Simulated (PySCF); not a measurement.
# Run report: GeH$_{4}$SO$_{3}$, geometry relaxation

- system: GeH$_{4}$SO$_{3}$
- method: PBE0-D3(BJ)/def2-SVP geometry optimisation, gas phase (PySCF 2.14.0)

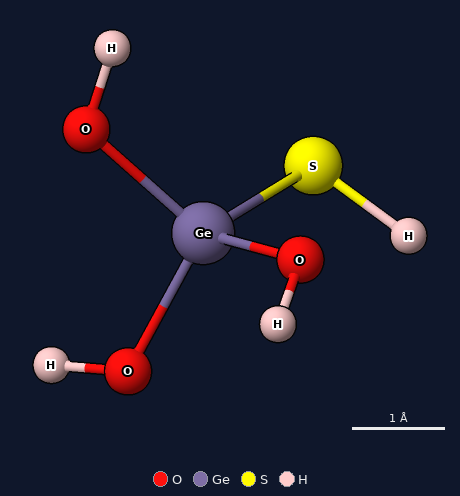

*The input geometry (ball-and-stick view, seen at a tilt). Sticks mark near contacts.*

The input:
```
{"job": {"xc": "PBE0", "basis": "def2-SVP", "d3": "d3bj", "grid": 2, "kind": "geom", "shake": 0.01}, "charge": 0, "multiplicity": 1}
O      0.347600     1.605569     0.174057
Ge     0.025784    -0.080028     0.017922
O      0.181225    -0.439129    -1.677247
O      1.299228    -1.019375     0.804881
S     -1.965907    -0.480815     0.863343
H      0.900432     2.002826    -0.500599
H      0.359510    -1.356302    -1.889202
H      1.361783    -0.928165     1.750955
H     -2.465406     0.672271     0.447341
```

The first line tells a small driver script what to run in PySCF; the rest is the geometry in Å.

Launched with:
```bash
OMP_NUM_THREADS=1 python <driver script> task.json out
```

The program's output:
```
step   0  E = -2702.18087809  max force = 0.020871
step   1  E = -2702.18326164  max force = 0.012469
step   2  E = -2702.18373561  max force = 0.002802
step   3  E = -2702.18378826  max force = 0.000764
step   4  E = -2702.18382333  max force = 0.001482
step   5  E = -2702.18386252  max force = 0.001943
step   6  E = -2702.18391181  max force = 0.001577
step   7  E = -2702.18394816  max force = 0.000648
step   8  E = -2702.18396539  max force = 0.000285
step   9  E = -2702.18397412  max force = 0.000455
step  10  E = -2702.18397953  max force = 0.000351
optimisation converged
```

Trajectory as extended XYZ (Å, eV, eV/Å), 11 frames, from step=0 to step=10:
```
9
Properties=species:S:1:pos:R:3:forces:R:3 step=0 energy=-73530.08697
O     0.3476    1.6056    0.1741   -0.2315   1.0733   0.3898
Ge    0.0258   -0.0800    0.0179    0.2096  -0.6792   0.3364
O     0.1812   -0.4391   -1.6772    0.0284   0.1486  -0.5277
O     1.2992   -1.0194    0.8049   -0.1961  -0.2499  -0.6531
S    -1.9659   -0.4808    0.8633    0.2697  -0.7801   0.4037
H     0.9004    2.0028   -0.5006    0.1536  -0.0787  -0.2431
H     0.3595   -1.3563   -1.8892    0.0368  -0.2603   0.0080
H     1.3618   -0.9282    1.7510   -0.0728   0.1245   0.5590
H    -2.4654    0.6723    0.4473   -0.1978   0.7017  -0.2729
9
Properties=species:S:1:pos:R:3:forces:R:3 step=1 energy=-73530.15183
O     0.3032    1.7509    0.1197   -0.1068  -0.6412  -0.0806
Ge    0.0325   -0.0061   -0.0299    0.0091   0.5149  -0.2609
O     0.1588   -0.3509   -1.7653   -0.0537   0.0889   0.3906
O     1.2659   -1.0185    0.7118    0.1240  -0.0187   0.0994
S    -1.8845   -0.4172    0.9778   -0.0469   0.2100  -0.1460
H     0.8611    2.0555   -0.6067    0.0179   0.0233  -0.0182
H     0.3402   -1.2835   -1.9324    0.0052   0.0124   0.0080
H     1.2986   -0.9222    1.6719   -0.0152  -0.0200  -0.0768
H    -2.3912    0.7803    0.5825    0.0664  -0.1696   0.0844
9
Properties=species:S:1:pos:R:3:forces:R:3 step=2 energy=-73530.16473
O     0.2966    1.7338    0.1128    0.0057  -0.1351  -0.0512
Ge    0.0324   -0.0050   -0.0292   -0.0107   0.1441   0.0305
O     0.1582   -0.3407   -1.7526   -0.0122  -0.0441   0.0530
O     1.2741   -1.0151    0.7110    0.0358   0.0137  -0.0006
S    -1.8897   -0.4135    0.9634   -0.0201  -0.0010  -0.0293
H     0.8548    2.0400   -0.6134   -0.0062   0.0285   0.0187
H     0.3438   -1.2718   -1.9218    0.0058   0.0100  -0.0342
H     1.3029   -0.9251    1.6704   -0.0140  -0.0141  -0.0038
H    -2.3884    0.7857    0.5888    0.0159  -0.0020   0.0170
9
Properties=species:S:1:pos:R:3:forces:R:3 step=3 energy=-73530.16616
O     0.2933    1.7300    0.1089    0.0150   0.0078  -0.0223
Ge    0.0320   -0.0044   -0.0288   -0.0010  -0.0056   0.0213
O     0.1583   -0.3441   -1.7499   -0.0075  -0.0393  -0.0016
O     1.2768   -1.0118    0.7117    0.0161   0.0234  -0.0083
S    -1.8930   -0.4149    0.9570   -0.0099  -0.0205  -0.0090
H     0.8515    2.0430   -0.6143   -0.0074   0.0117   0.0154
H     0.3485   -1.2731   -1.9252    0.0029   0.0144  -0.0116
H     1.2992   -0.9284    1.6717   -0.0120  -0.0134   0.0074
H    -2.3819    0.7920    0.5983    0.0038   0.0214   0.0087
9
Properties=species:S:1:pos:R:3:forces:R:3 step=4 energy=-73530.16711
O     0.2878    1.7281    0.1036    0.0023   0.0671   0.0083
Ge    0.0317   -0.0051   -0.0305    0.0099  -0.0762  -0.0029
O     0.1596   -0.3508   -1.7498   -0.0065  -0.0085  -0.0226
O     1.2798   -1.0070    0.7129    0.0061   0.0263  -0.0063
S    -1.8965   -0.4176    0.9486   -0.0059  -0.0108  -0.0006
H     0.8460    2.0495   -0.6153   -0.0011  -0.0055   0.0013
H     0.3569   -1.2771   -1.9294    0.0042   0.0014   0.0081
H     1.2904   -0.9342    1.6739   -0.0113  -0.0118   0.0066
H    -2.3709    0.8024    0.6154    0.0023   0.0181   0.0081
9
Properties=species:S:1:pos:R:3:forces:R:3 step=5 energy=-73530.16818
O     0.2767    1.7270    0.0953   -0.0157   0.0862   0.0324
Ge    0.0313   -0.0073   -0.0355    0.0119  -0.0999  -0.0208
O     0.1633   -0.3611   -1.7526   -0.0044   0.0221  -0.0339
O     1.2838   -0.9985    0.7144    0.0038   0.0201  -0.0024
S    -1.9011   -0.4210    0.9357   -0.0034   0.0039   0.0056
H     0.8357    2.0575   -0.6184    0.0079  -0.0186  -0.0148
H     0.3734   -1.2841   -1.9330    0.0074  -0.0127   0.0233
H     1.2726   -0.9443    1.6767   -0.0104  -0.0090   0.0028
H    -2.3510    0.8199    0.6469    0.0029   0.0080   0.0078
9
Properties=species:S:1:pos:R:3:forces:R:3 step=6 energy=-73530.16952
O     0.2558    1.7271    0.0805   -0.0284   0.0722   0.0422
Ge    0.0297   -0.0107   -0.0458    0.0022  -0.0811  -0.0256
O     0.1722   -0.3767   -1.7593   -0.0033   0.0421  -0.0375
O     1.2887   -0.9836    0.7165    0.0052   0.0059   0.0007
S    -1.9085   -0.4239    0.9159    0.0014   0.0159   0.0104
H     0.8172    2.0662   -0.6268    0.0153  -0.0253  -0.0257
H     0.4059   -1.2948   -1.9340    0.0125  -0.0214   0.0314
H     1.2397   -0.9625    1.6790   -0.0076  -0.0043  -0.0010
H    -2.3158    0.8471    0.7033    0.0028  -0.0040   0.0051
9
Properties=species:S:1:pos:R:3:forces:R:3 step=7 energy=-73530.17051
O     0.2331    1.7290    0.0641   -0.0212   0.0323   0.0272
Ge    0.0263   -0.0133   -0.0571   -0.0114  -0.0295  -0.0138
O     0.1830   -0.3903   -1.7670   -0.0062   0.0333  -0.0274
O     1.2910   -0.9682    0.7179    0.0056  -0.0069   0.0014
S    -1.9162   -0.4238    0.8990    0.0069   0.0146   0.0098
H     0.7985    2.0695   -0.6393    0.0136  -0.0192  -0.0203
H     0.4445   -1.3034   -1.9287    0.0158  -0.0156   0.0251
H     1.2045   -0.9820    1.6779   -0.0033  -0.0001  -0.0022
H    -2.2800    0.8709    0.7625    0.0004  -0.0088   0.0002
9
Properties=species:S:1:pos:R:3:forces:R:3 step=8 energy=-73530.17098
O     0.2228    1.7312    0.0561   -0.0067  -0.0011   0.0047
Ge    0.0231   -0.0135   -0.0621   -0.0132   0.0104   0.0020
O     0.1877   -0.3945   -1.7709   -0.0089   0.0095  -0.0105
O     1.2901   -0.9621    0.7169    0.0035  -0.0099  -0.0005
S    -1.9188   -0.4225    0.8962    0.0074   0.0071   0.0047
H     0.7914    2.0661   -0.6480    0.0053  -0.0069  -0.0070
H     0.4667   -1.3048   -1.9209    0.0146  -0.0040   0.0101
H     1.1893   -0.9903    1.6752   -0.0004   0.0007  -0.0013
H    -2.2675    0.8787    0.7869   -0.0016  -0.0059  -0.0022
9
Properties=species:S:1:pos:R:3:forces:R:3 step=9 energy=-73530.17122
O     0.2198    1.7330    0.0525    0.0034  -0.0159  -0.0090
Ge    0.0204   -0.0125   -0.0631   -0.0053   0.0234   0.0092
O     0.1879   -0.3949   -1.7716   -0.0109  -0.0097   0.0028
O     1.2885   -0.9614    0.7148   -0.0004  -0.0061  -0.0016
S    -1.9185   -0.4214    0.9006    0.0045   0.0013   0.0001
H     0.7899    2.0614   -0.6536   -0.0017   0.0031   0.0030
H     0.4793   -1.3029   -1.9139    0.0116   0.0052  -0.0019
H     1.1861   -0.9922    1.6729    0.0012   0.0000  -0.0001
H    -2.2687    0.8792    0.7909   -0.0023  -0.0013  -0.0025
9
Properties=species:S:1:pos:R:3:forces:R:3 step=10 energy=-73530.17136
O     0.2179    1.7341    0.0493    0.0079  -0.0150  -0.0110
Ge    0.0183   -0.0116   -0.0628    0.0029   0.0181   0.0076
O     0.1863   -0.3965   -1.7710   -0.0127  -0.0164   0.0073
O     1.2872   -0.9613    0.7132   -0.0035  -0.0012  -0.0009
S    -1.9179   -0.4200    0.9056    0.0010  -0.0012  -0.0021
H     0.7886    2.0588   -0.6583   -0.0049   0.0068   0.0067
H     0.4906   -1.3010   -1.9085    0.0092   0.0080  -0.0063
H     1.1858   -0.9932    1.6713    0.0022  -0.0001   0.0007
H    -2.2720    0.8790    0.7908   -0.0021   0.0010  -0.0021
```

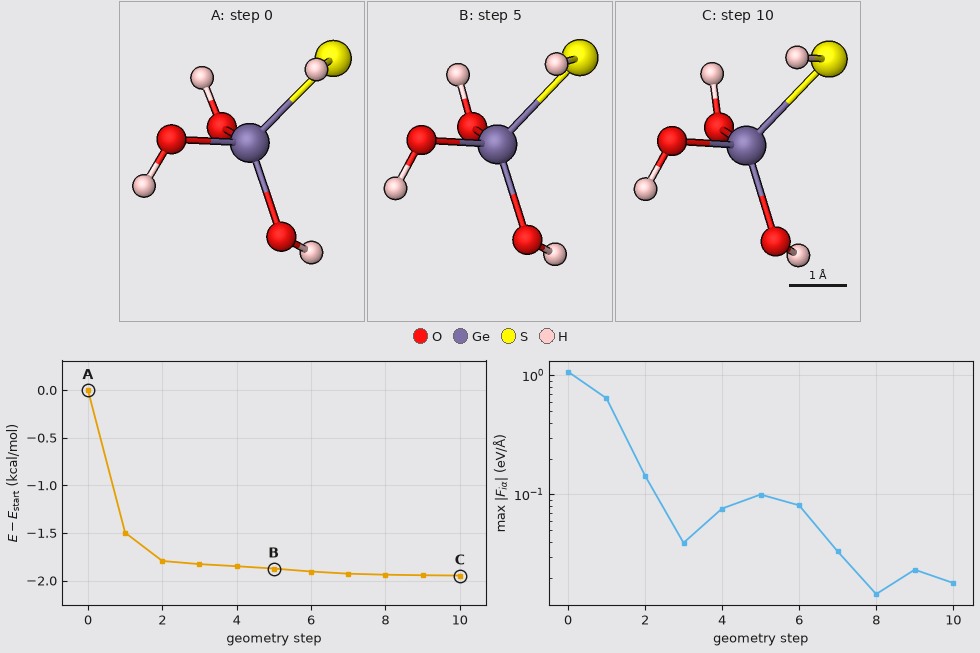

*Frames of the relaxation (ball-and-stick view, seen at an oblique angle) above the curves, on which the letters mark them (steps are counted from 0).*

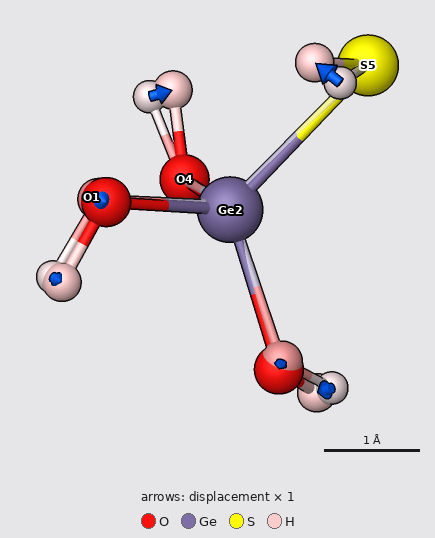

*Start (faint) and end (solid) with the displacements as blue arrows, at true length (ball-and-stick view, seen at an oblique angle). The two geometries are laid on each other by the best rigid fit.*

The largest move after the best rigid fit is that of H9, 0.35 Å. Largest moves by element: H 0.35 Å, O 0.17 Å, Ge 0.05 Å, S 0.03 Å. Distances before and after: O1–Ge2 1.723 → 1.761 Å, S5–H9 1.324 → 1.351 Å, Ge2–O3 1.740 → 1.759 Å, O4–H8 0.953 → 0.964 Å. Among the angles that change: Ge2–O1–H6 116.7° → 110.7°, O1–Ge2–O4 110.2° → 115.1°, Ge2–O4–H8 116.0° → 112.3°. After 10 geometry steps the energy has fallen by 1.95 kcal/mol. Largest force component: 1.1 eV/Å at the start, 0.018 eV/Å at the end. (Atoms are counted from 1 in the order of the input.)

Results in brief:

| quantity | value |
| --- | --- |
| outcome | converged |
| total energy | −2702.183980 hartree |
| dipole moment | 0.63 D |
| point group | C1 |
| hardware | 1 CPU thread, shared host |
| wall time | 54 s |
| peak memory | 0.56 GiB |

Hardware: one thread of Intel Xeon 6975P-C. The machine was shared with other jobs.
